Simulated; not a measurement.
CHAlFO (SMILES O=[C][AlH][F]) (doublet)

Input

```
basis:
  gaussian:
    orbitals: def2-TZVPD
crystal:
  periodic: [false, false, false]
  atoms:
    - {symbol: C, position_ang: [-1.058783, 0.259157, 0.082292]}
    - {symbol: Al, position_ang: [0.521064, -0.826331, -0.217746]}
    - {symbol: F, position_ang: [1.151899, -0.670947, -1.753488]}
    - {symbol: O, position_ang: [-2.148674, 0.634601, 0.224055]}
    - {symbol: H, position_ang: [1.329254, -1.307881, 1.030827]}
magnetization:
  spin_polarized: true
  initial_magnetization: 1
hamiltonian:
  xc: {name: PBE0}
output: {forces: true, orbitals: {seedname: orbitals}}
```

Command:

```sh
dft run input.yaml --threads 1 --pin off --max-ram 2610MiB --events-out events.jsonl --progress --plain --runs-dir runs
```

Geometry: B3LYP-D3(BJ)/def2-SVP.

Theory: isolated molecule in a Gaussian basis; Kohn-Sham density functional theory, functional PBE0.

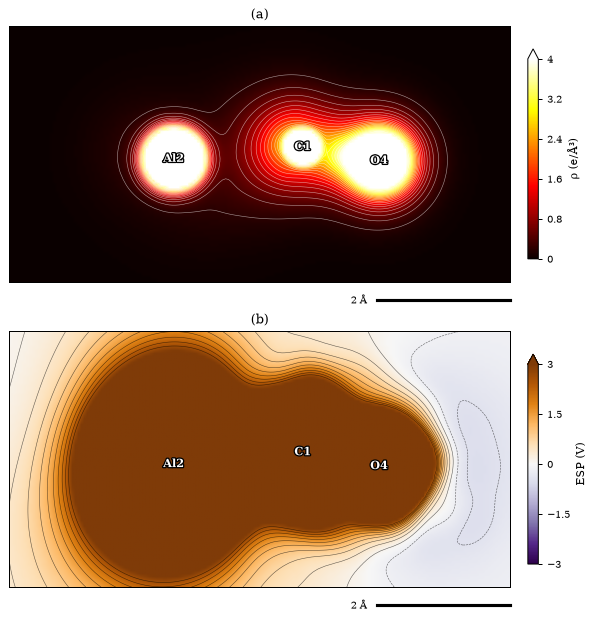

Figure 1. (a) total electron density; (b) electrostatic potential on the plane of atoms Al2, C1 and O4.

**Read the bonding off the picture.**

The plane passes through C, Al and O nuclei.
C–O (1.16 Å): the density is about 3.9 e/Å³ at the midpoint.
C–Al (1.94 Å): ρ is about 0.64 e/Å³ halfway.
In this plane, outside the dense part of the molecule, the potential is most negative (−0.5 V) near O4.

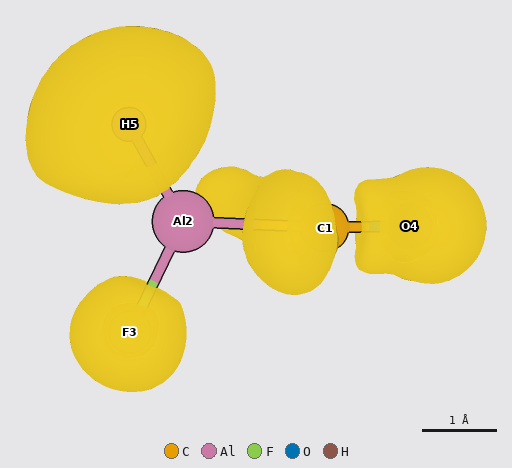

Figure 2. Isosurface of the electron localisation function at 0.75 (yellow), seen at a tilt. Core shells and regions of very low density are left out.

**What do the ELF domains correspond to?**

At this value the surface marks out one region around a hydrogen nucleus, one lobe of the valence shell of C pointing towards Al (polar bonds), one region on O in which the atom's valence shell and bonds are merged and one region wrapped around F (its valence shell). Profiles from the grid: C–O (1.16 Å): the ELF peaks at about 0.85 between the atoms: a short, multiple covalent bond. Al–F (1.67 Å): the ELF peaks at about 0.85 in the valence shell of F, 0.6 Å from its nucleus, and is about 0.30 at the midpoint.

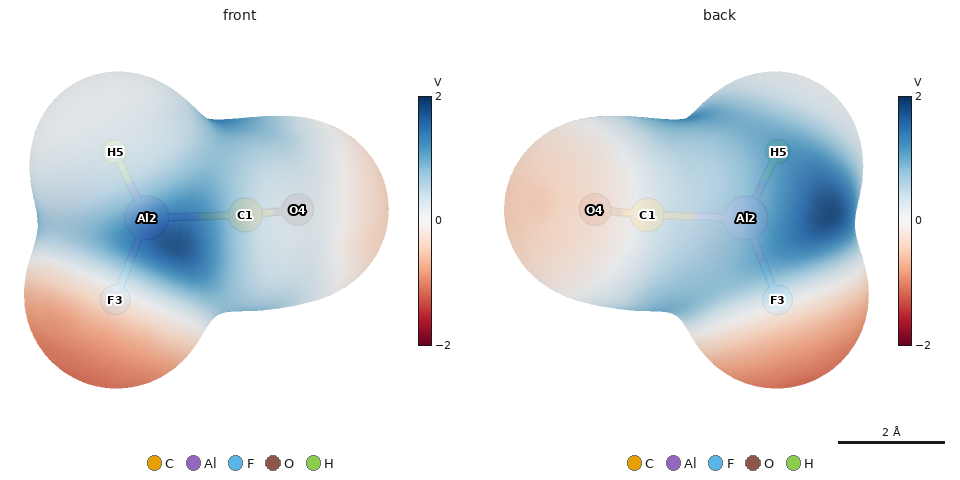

Figure 3. The molecular electrostatic potential painted on the density surface at 0.001 e/bohr³, seen from the front and from behind; red is negative and blue positive.

**Describe the electrostatic potential map.**

The most negative region (about −1.1 V) lies over F3, the most positive (about +1.8 V) over Al2.

**How polar is the molecule by this calculation?**

Its dipole moment is 1.27 D.

Run time: the run behind this (5 atoms in its input) took 9.3 s of wall time on one thread of Arm Neoverse V2. The host was shared, and the program was a development build.
